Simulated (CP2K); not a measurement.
# CH6SSi2 (SMILES [SiH3][SiH2]C=S): a first try and a second

Wanted: energy and gradient of CH6SSi2, PM3.

Program for the calculation: CP2K 2026.2.

4 further runs of the same task are left out: 1 that didn't finish, 3 set aside as unsound or not needed.

### 1 The system as given

CH6SSi2 has 10 atoms, charge 0, and is taken as a singlet. SMILES: `[SiH3][SiH2]C=S`. Geometry: relaxed at GFN2-xTB. This is one conformer, not always the lowest.

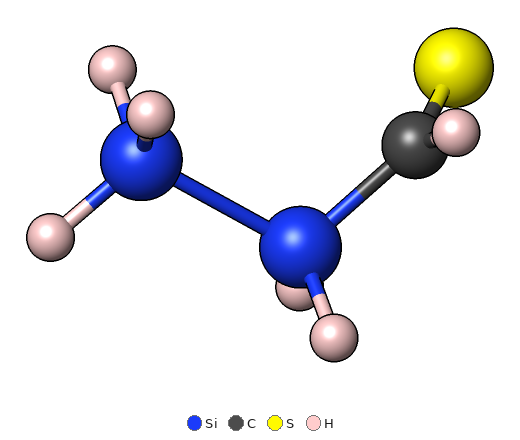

Viewed from a chosen angle; silicon blue, carbon dark grey, sulfur yellow, hydrogen pink.

### 2 The input as first written

gas.inp reads:

```
&GLOBAL
  PROJECT_NAME gas
  RUN_TYPE ENERGY_FORCE
  PRINT_LEVEL MEDIUM
&END GLOBAL
&FORCE_EVAL
  METHOD QUICKSTEP
  &DFT
    CHARGE -4
    MULTIPLICITY 1
    &QS
      METHOD PM3
      EPS_DEFAULT 1.0E-10
      &SE
        &COULOMB
          CUTOFF [angstrom] 50
          RC_RANGE [angstrom] 0
        &END COULOMB
        &EXCHANGE
          CUTOFF [angstrom] 50
          RC_RANGE [angstrom] 0
        &END EXCHANGE
      &END SE
    &END QS
    &POISSON
      PERIODIC NONE
      POISSON_SOLVER ANALYTIC
    &END POISSON
    &SCF
      SCF_GUESS ATOMIC
      EPS_SCF 1.0E-06
      MAX_SCF 99
      ADDED_MOS 8
      &DIAGONALIZATION
        ALGORITHM STANDARD
      &END DIAGONALIZATION
      &MIXING
        METHOD DIRECT_P_MIXING
        ALPHA 0.4
      &END MIXING
    &END SCF
    &PRINT
      &MOMENTS
        PERIODIC F
        REFERENCE COM
        MAX_MOMENT 1
      &END MOMENTS
      &MO ON
        ENERGIES T
        OCCUPATION_NUMBERS T
        NDIGITS 6
        &EACH
          QS_SCF 0
        &END EACH
        ADD_LAST NUMERIC
      &END MO
      &HIRSHFELD OFF
      &END HIRSHFELD
    &END PRINT
  &END DFT
  &SUBSYS
    &CELL
      ABC [angstrom] 15.5 14 14.4
      PERIODIC NONE
    &END CELL
    &COORD
      SCALED T
      Si   0.41606419   0.54098607   0.44170660
      Si   0.49164161   0.45981250   0.55634340
      C    0.60937516   0.49089250   0.54296771
      S    0.67657323   0.42937393   0.48055104
      H    0.44081452   0.51025036   0.34831771
      H    0.42999774   0.64435321   0.44694688
      H    0.32342677   0.52388821   0.45266076
      H    0.48565903   0.35564679   0.55079062
      H    0.46987000   0.48841107   0.65168229
      H    0.63409774   0.55586750   0.57467465
    &END COORD
  &END SUBSYS
  &PRINT
    &FORCES ON
    &END FORCES
  &END PRINT
&END FORCE_EVAL
```

The run is started by

```
$ OMP_NUM_THREADS=1 cp2k.psmp -i gas.inp -o gas.out
```

Log:

```text
CP2K| version string:                                       CP2K version 2026.2
[...]
 GLOBAL| Method name                                                        CP2K
[...]
 GLOBAL| Run type                                                   ENERGY_FORCE
[...]
                             - Atoms:                                         10
[...]
                             - Spherical basis functions:                     22
[...]
 Number of electrons:                                                         28
[...]
     1 P_Mix/Diag. 0.40E+00    0.0     0.89463805       -15.0640738912 -1.51E+01
[...]
    33 DIIS/Diag.  0.12E-06    0.0     0.00000083       -19.0581393375  1.19E-12
  *** SCF run converged in    33 steps ***
  Core-core repulsion energy [eV]:                           1079.97947098335271
  Core Hamiltonian energy [eV]:                              -890.38850864161918
  Two-electron integral energy [eV]:                        -1416.37861489262787
  Electronic energy [eV]:                                   -1598.57781608793312
  Total energy [eV]:                                         -518.59834510458052
  Atomic reference energy [eV]:                               541.94648603235487
  Heat of formation [kcal/mol]:                               538.42096330985157
[...]
 SE_DIPOLE| Moment [Debye]         -3.32316749       0.62556382      -0.08771731
 SE_DIPOLE| Derivative [a.u.]       0.00000000       0.00000000       0.00000000
 ENERGY| Total FORCE_EVAL ( QS ) energy [hartree]            -19.058139337505544
 FORCES| Atomic forces [hartree/bohr]
 FORCES|   Atom     x               y               z               |f|
 FORCES|      1  8.64460734E-04 -1.66749234E-02  2.89895281E-02   3.34543436E-02
 FORCES|      2  2.60917178E-02  2.99604158E-02 -2.36121296E-02   4.62161976E-02
 FORCES|      3 -4.29503506E-02  1.58924955E-02  4.70965285E-02   6.56916055E-02
 FORCES|      4  5.66424846E-02 -3.99275948E-02 -3.77224713E-02   7.89022733E-02
 FORCES|      5  1.69336982E-03 -2.05668511E-03 -2.04284967E-02   2.06014789E-02
 FORCES|      6 -6.53733129E-04  2.19488592E-02 -4.94934804E-03   2.25094610E-02
 FORCES|      7 -2.74909984E-02  2.53541729E-03 -7.34811455E-03   2.85688313E-02
 FORCES|      8  1.38487585E-03 -1.84032042E-02 -1.31044939E-03   1.85017049E-02
 FORCES|      9 -3.49846955E-03  4.45782477E-03  2.06706480E-02   2.14333194E-02
 FORCES|     10 -1.20833570E-02  2.26739498E-03 -1.38569494E-03   1.23720955E-02
 FORCES| Sum    -1.52655666E-16 -1.49186219E-16  9.71445147E-17
 FORCES| Total atomic force                                       2.34515110E-16
[...]
```

Run time: 0.22 s. Hardware: 1 thread of Arm Neoverse V2, shared host.

### 3 What went wrong

It ran to the end. The result can't be trusted all the same.

What is wrong: the charge typed isn't that of the species meant. To mend it: charge 0 in place of -4.

### 4 Try two

job.inp reads:

```
&GLOBAL
    PROJECT job
    RUN_TYPE ENERGY_FORCE
    PRINT_LEVEL MEDIUM
&END GLOBAL
&FORCE_EVAL
    METHOD Quickstep
    &DFT
        CHARGE 0
        MULTIPLICITY 1
        &QS
            METHOD PM3
            EPS_DEFAULT 1.0E-10
            &SE
                &COULOMB
                    CUTOFF [angstrom] 50
                    RC_RANGE [angstrom] 0
                &END COULOMB
                &EXCHANGE
                    CUTOFF [angstrom] 50
                    RC_RANGE [angstrom] 0
                &END EXCHANGE
            &END SE
        &END QS
        &POISSON
            PERIODIC NONE
            POISSON_SOLVER ANALYTIC
        &END POISSON
        &SCF
            SCF_GUESS ATOMIC
            EPS_SCF 1.0E-06
            MAX_SCF 150
            ADDED_MOS 8
            EPS_DIIS 0.5
            &DIAGONALIZATION
                ALGORITHM STANDARD
            &END DIAGONALIZATION
            &MIXING
                METHOD DIRECT_P_MIXING
                ALPHA 0.4
            &END MIXING
        &END SCF
        &PRINT
            &MOMENTS
                PERIODIC F
                REFERENCE COM
                MAX_MOMENT 1
            &END MOMENTS
            &MO ON
                ENERGIES T
                OCCUPATION_NUMBERS T
                NDIGITS 6
                &EACH
                    QS_SCF 0
                &END EACH
                ADD_LAST NUMERIC
            &END MO
            &HIRSHFELD OFF
            &END HIRSHFELD
        &END PRINT
    &END DFT
    &SUBSYS
        &CELL
            ABC [angstrom] 15.5 14 14.4
            PERIODIC NONE
        &END CELL
        &COORD
            SCALED T
            Si   0.41606419   0.54098607   0.44170660
            Si   0.49164161   0.45981250   0.55634340
            C    0.60937516   0.49089250   0.54296771
            S    0.67657323   0.42937393   0.48055104
            H    0.44081452   0.51025036   0.34831771
            H    0.42999774   0.64435321   0.44694688
            H    0.32342677   0.52388821   0.45266076
            H    0.48565903   0.35564679   0.55079062
            H    0.46987000   0.48841107   0.65168229
            H    0.63409774   0.55586750   0.57467465
        &END COORD
    &END SUBSYS
    &PRINT
        &FORCES ON
        &END FORCES
    &END PRINT
&END FORCE_EVAL
```

The run is started by

```
$ OMP_NUM_THREADS=1 cp2k.psmp job.inp > job.out
```

Log:

```text
CP2K| version string:                                       CP2K version 2026.2
[...]
 GLOBAL| Method name                                                        CP2K
[...]
 GLOBAL| Run type                                                   ENERGY_FORCE
[...]
                             - Atoms:                                         10
[...]
                             - Spherical basis functions:                     22
[...]
 Number of electrons:                                                         24
[...]
     1 P_Mix/Diag. 0.40E+00    0.0     0.83807527       -15.2898472034 -1.53E+01
[...]
    15 DIIS/Diag.  0.13E-06    0.0     0.00000044       -19.8378030478 -6.41E-12
  *** SCF run converged in    15 steps ***
  Core-core repulsion energy [eV]:                           1079.97947098335271
  Core Hamiltonian energy [eV]:                              -779.26088246130917
  Two-electron integral energy [eV]:                        -1681.06532425083105
  Electronic energy [eV]:                                   -1619.79354458672469
  Total energy [eV]:                                         -539.81407360337209
  Atomic reference energy [eV]:                               541.94648603235487
  Heat of formation [kcal/mol]:                                49.17460271198790
[...]
 SE_DIPOLE| Moment [Debye]          2.09087889      -1.36143165      -1.11464723
 SE_DIPOLE| Derivative [a.u.]       0.00000000       0.00000000       0.00000000
 ENERGY| Total FORCE_EVAL ( QS ) energy [hartree]            -19.837803047760801
 FORCES| Atomic forces [hartree/bohr]
 FORCES|   Atom     x               y               z               |f|
 FORCES|      1 -8.87858385E-03  5.66837840E-03 -7.04345175E-03   1.26716209E-02
 FORCES|      2  3.69921431E-02  3.20636159E-03  8.32953501E-03   3.80536537E-02
 FORCES|      3  1.87778583E-02 -3.02870024E-02 -3.35124583E-02   4.89182515E-02
 FORCES|      4 -3.03316383E-02  2.06837990E-02  2.52175834E-02   4.45393572E-02
 FORCES|      5  3.22546105E-03 -3.74318711E-03 -5.02187292E-03   7.04515837E-03
 FORCES|      6  2.34883652E-03  5.71639970E-03  2.33844577E-03   6.60776718E-03
 FORCES|      7 -6.12676134E-03 -1.80162156E-03  1.46208867E-03   6.55139284E-03
 FORCES|      8 -4.37763259E-03 -7.22973445E-03 -2.47783084E-03   8.80751798E-03
 FORCES|      9 -5.82660121E-03  2.87704739E-03  4.09156313E-03   7.67903459E-03
 FORCES|     10 -5.80308164E-03  4.90955940E-03  6.61639777E-03   1.00775121E-02
 FORCES| Sum    -3.46944695E-16 -1.47451495E-17 -1.94289029E-16
 FORCES| Total atomic force                                       3.97914900E-16
[...]
```

Wall time 0.2 s (1 thread of Arm Neoverse V2, shared host).

### 5 Results

At PM3:

```
                                 quantity          value
                             total energy   -19.83780 Eh
                            dipole moment         2.73 D
                              HOMO energy       -8.59 eV
                              LUMO energy       -1.93 eV
                            HOMO–LUMO gap        6.66 eV
heat of formation at this unrelaxed shape  49.2 kcal/mol
                 largest force on an atom     2.515 eV/Å
```

What this shows: The largest force is 2.52 eV/Å: the shape isn't a stationary point for this species at this level.
